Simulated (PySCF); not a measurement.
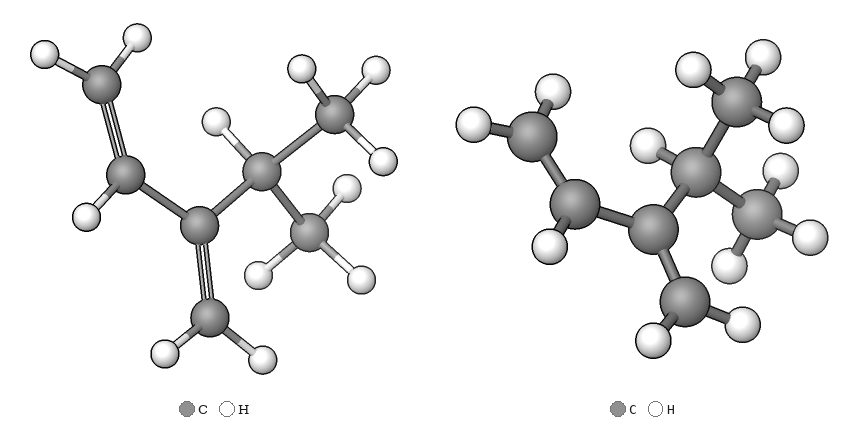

Both panels show the same species.

The geometry was computed by an optimisation with PBE0-D3(BJ)/def2-SVP. No frequency run is at hand to confirm it as a minimum.

Question: Count the atoms of each element.

Answer: C7H12, 19 atoms: 7 carbon and 12 hydrogen.

Question: Count the bonded pairs by element.

Answer: 12 C–H, 6 C–C.

Question: Describe its rings.

Answer: It has no ring.

More results for the same structure follow; atom numbers are the same in all pictures, views and colours differ.

**Geometry**

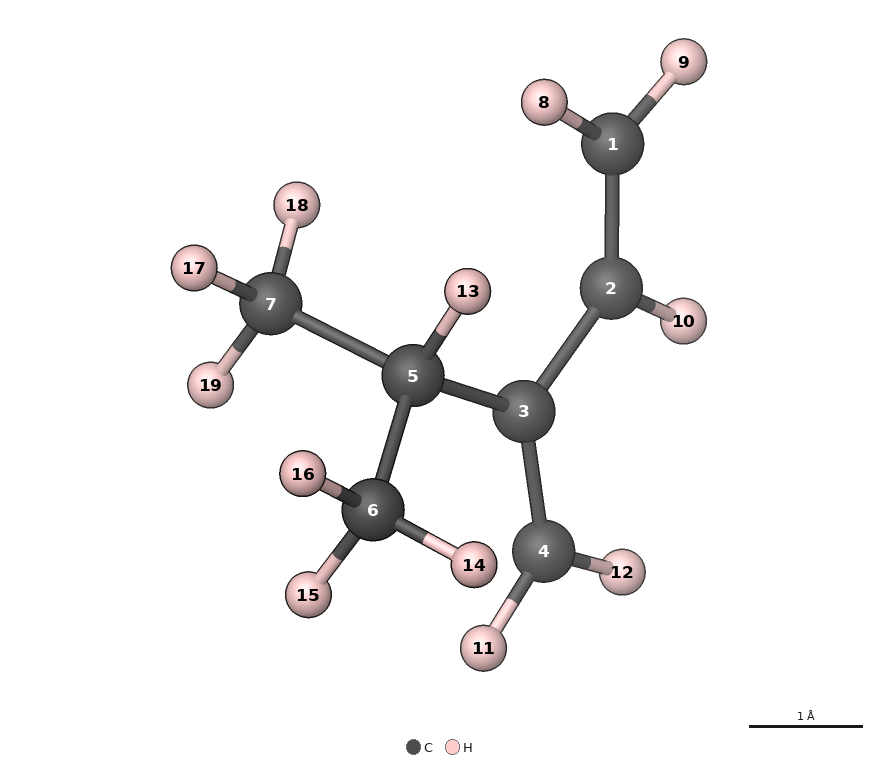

Numbered structure. No frequency run is at hand to confirm it as a minimum.

List the bonds and their lengths. Leave out bonds to hydrogen.

```tsv
bond	length (Å)	order
C1–C2	1.340	double
C2–C3	1.468	single
C3–C4	1.345	double
C3–C5	1.516	single
C5–C6	1.523	single
C5–C7	1.532	single
```

**NMR shielding**

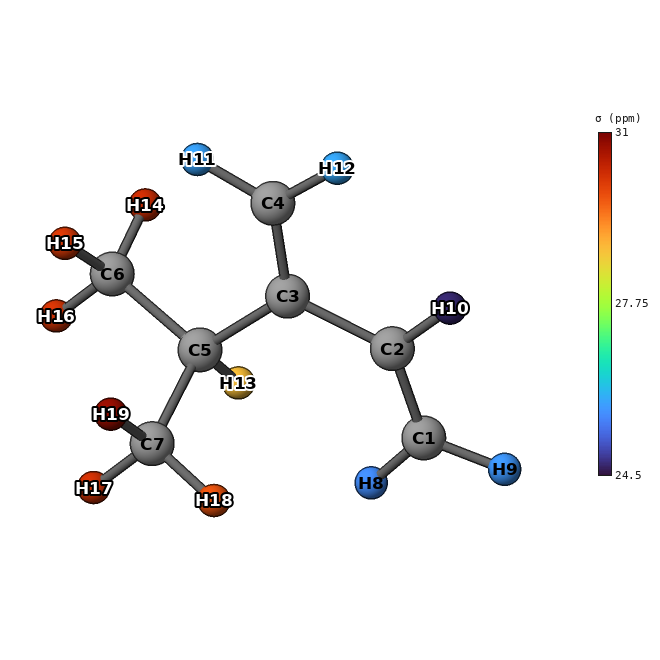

Atoms are coloured by their isotropic NMR shieldings (H only, the others grey). No frequency run is at hand to confirm it as a minimum. Level of theory: GIAO PBE0/pcSseg-1 NMR shielding, non-relativistic, IEF-PCM benzene (PySCF 2.14.0).

Question: Which H atom is the most shielded (lowest chemical shift)?

Answer: H19 (30.72 ppm).

Question: Which H atom is the least shielded (highest chemical shift)?

Answer: H10 (24.72 ppm).

Question: How wide is the range of H shifts?

Answer: 6.00 ppm.

Give the isotropic NMR shieldings of the H atoms atom by atom.

```
atom  σ (ppm)
  H8    25.68
  H9    25.79
 H10    24.72
 H11    25.87
 H12    25.93
 H13    28.78
 H14    30.19
 H15    30.05
 H16    30.09
 H17    30.16
 H18    29.73
 H19    30.72
```

**Electronic properties**

No frequency run is at hand to confirm it as a minimum. Properties computed with ωB97X-D/def2-SVPD in water (IEF-PCM) (PySCF 2.14.0). Excitations: vertical, linear response.

Computed properties:

- dipole moment: 0.48 D
- HOMO energy (Kohn–Sham orbital): −8.48 eV
- LUMO energy (Kohn–Sham orbital): 0.90 eV
- HOMO–LUMO gap: 9.38 eV
- mean static polarisability: 126.8 bohr³
- lowest vertical singlet excitation: 5.60 eV
- its oscillator strength: 0.642

**Charges**

The questions are on Hirshfeld charges. No frequency run is at hand to confirm it as a minimum. Method: PBE0/pcSseg-1 in benzene (IEF-PCM) (PySCF 2.14.0).

Question: Which atom carries the highest charge (most positive or least negative)?

Answer: H8, H9, H10 (0.05 e).

Question: And the lowest?

Answer: C7 (−0.12 e).

List the Hirshfeld charges.

```csv
atom,value (e)
C1,−0.10
C2,−0.05
C3,0.01
C4,−0.10
C5,−0.02
C6,−0.11
C7,−0.12
H8,0.05
H9,0.05
H10,0.05
H11,0.04
H12,0.04
H13,0.04
H14,0.04
H15,0.04
H16,0.04
H17,0.04
H18,0.03
H19,0.04
```

Wall-clock times with 19 atoms in the input: PBE0/pcSseg-1 NMR shielding, 37 s; TDDFT wB97X-D/def2-SVPD, 56 s; PBE0-D3(BJ)/def2-SVP geometry optimisation, 94 s. They ran on one thread (processor not recorded). The times give a sense of scale, and aren't a controlled comparison.
